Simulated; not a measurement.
# Te2Mo monolayer (2H): optical mode 2 E'' to A2 single part against strain, fitted and tested on a withheld row

System: Te2Mo monolayer (2H), 1 Mo and 2 Te in the cell. From the study “Te2Mo monolayer (2H) under uniaxial strain along the armchair direction, normal to a, with the width clamped”.

Method: DFT PBEsol, scalar-relativistic, plane waves, PAW; PAW set soft_1. Settings shared by all rows: cutoff 420 eV, 9×9×1 k-mesh. The width is clamped, so the contraction across the strain that a free sheet shows is left out. These are harmonic frequencies at zero temperature: anharmonic shifts, linewidths and thermal expansion are left out. Spin-orbit coupling is left out, which can matter for the heavy elements here. The starting cell was built on a prototype and not taken from a measurement. The PAW files were made for PBE; the program adapts parts of them to the functional of the run, but their partial waves stay those of PBE, an approximation that was not tested in this session. Only the zone centre was solved, so an instability at another wavevector cannot show here.

Optical modes are counted from below at rest and tracked from member to member by their patterns, and modes that stay within 0.3 cm⁻¹ of each other stand once; the cell is clamped and the atoms are relaxed.

Results; the value marked ? is withheld:

```csv
strain (%),optical mode 2 E'' to A2 single part (cm⁻¹)
-3,118.27
-2,118.27
-1,118.23
0,118.18
1,118.08
2,117.94
3,117.77
4,?
5,117.33
```

Q: Choose a law, fit it, and give the withheld optical mode 2 E'' to A2 single part (strain = 4 %).

**Law.** A mode that keeps its pattern shifts smoothly with strain, linearly at first; a cubic holds the slope and its change. In symbols, ω = c0 + c1 x + c2 x² + c3 x³, x in %, with optical mode 2 E'' to A2 single part in cm⁻¹.

**Fit.** Least squares on 8 rows gives c0 = 118.174, c1 = -0.081624, c2 = -0.016987 and c3 = -9.7023e-5.

```csv
strain (%),computed,fit,computed − fit
-3,118.27,118.269,0.001
-2,118.27,118.270,0.000
-1,118.23,118.239,-0.009
0,118.18,118.174,0.006
1,118.08,118.075,0.005
2,117.94,117.942,-0.002
3,117.77,117.774,-0.004
5,117.33,117.329,0.001
```

At zero strain the mode shifts by -0.0816 cm⁻¹, or -0.0691 %, for each percent of strain.

**Prediction.** At strain = 4 % the law predicts 117.570 cm⁻¹. The computed value is 117.57 cm⁻¹, within one unit of its last digit of the prediction. The row lies between fitted rows, so this is an interpolation. The miss is of the size of the rounding of the printed values.

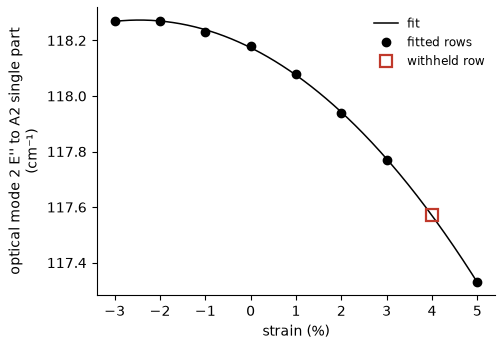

The rows, the fitted law and the withheld row.

Measured cost of this study's runs, whether or not they are used above (PBEsol, Te2Mo, 3 atoms, k-mesh 9×9×1, cutoff 420 eV), all on 4 threads of Arm Neoverse V1, shared host:

| run | runs | wall time |
| --- | --- | --- |
| cell relaxation | 2 | 10 to 27 s each |
| DFPT phonons | 9 | 52 to 78 s each |
| relaxation of atoms | 8 | 26 to 31 s each |

[Logs are printed without paths, hosts, clocks, repeated set-up lines and the standing remarks that a program may print on its own settings, such as how far it seeks lower states.]

[Hosts, paths, dates, database ids (printed as entryN), source tags and the programs' standing remarks are cut or masked in the printed files.]
